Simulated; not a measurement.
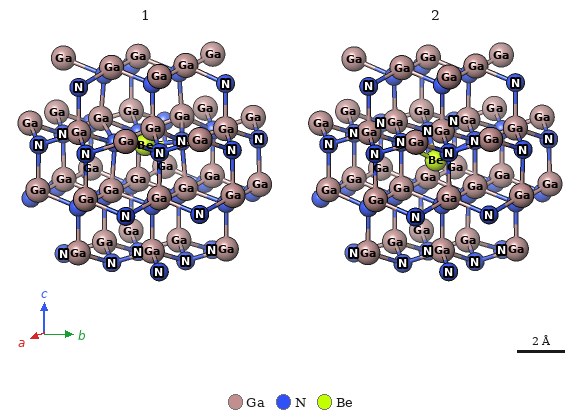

Two geometries of a defect cell of composition Ga₉₆N₉₆Be, drawn at one scale. One is the start of a relaxation, the other its converged end. A ball-and-stick model of the atoms within 5.8 Å of the atom that moves most (axes of the cell of the calculation (origin shifted)), seen slightly off an axis.

Level of theory: DFT, PBEsol, PAW, plane waves. Set-up: plane-wave cutoff 420 eV; k-point mesh 1 × 1 × 1; mesh shifted by (0.25, 0.25, 0.25); no spin polarisation; atoms relaxed in a fixed cell; force threshold 0.03 eV/Å; at most 80 steps.

Which geometry has the lower energy?

Answer. Structure 1 is the relaxed one. The largest move is that of the Be atom, 0.66 Å along +c. Largest moves by element: Be 0.66 Å, Ga 0.26 Å, N 0.20 Å. The lattice vectors keep their values. Among the contacts that change: Be–Ga 2.069 → 2.565 Å, Be–Ga 2.111 → 2.564 Å, Be–N 2.129 → 1.688 Å, Be–Ga 2.157 → 2.561 Å. Among the angles between lasting bonds that change: Ga–N–Be 61.9° → 86.4°, N–Ga–N 112.6° → 90.7°, N–Ga–N 111.9° → 90.9°. The energy falls by 4.768 eV per cell of the calculation in 6 geometry steps. Largest force component: 2.8 eV/Å at the start, 0.014 eV/Å at the end.

Run time: the PBEsol relaxation behind this (193 atoms in its input) took 17 s of wall time on one NVIDIA GB200 GPU, with 8 threads of Arm Neoverse V2. Command: `dft run in.yaml --threads 8 --pin off --max-ram 118750MiB --runs-dir r --events-out ev --progress --plain --backend cuda --devices 0, --max-vram 170GiB`. The host was shared, and the program was a development build.
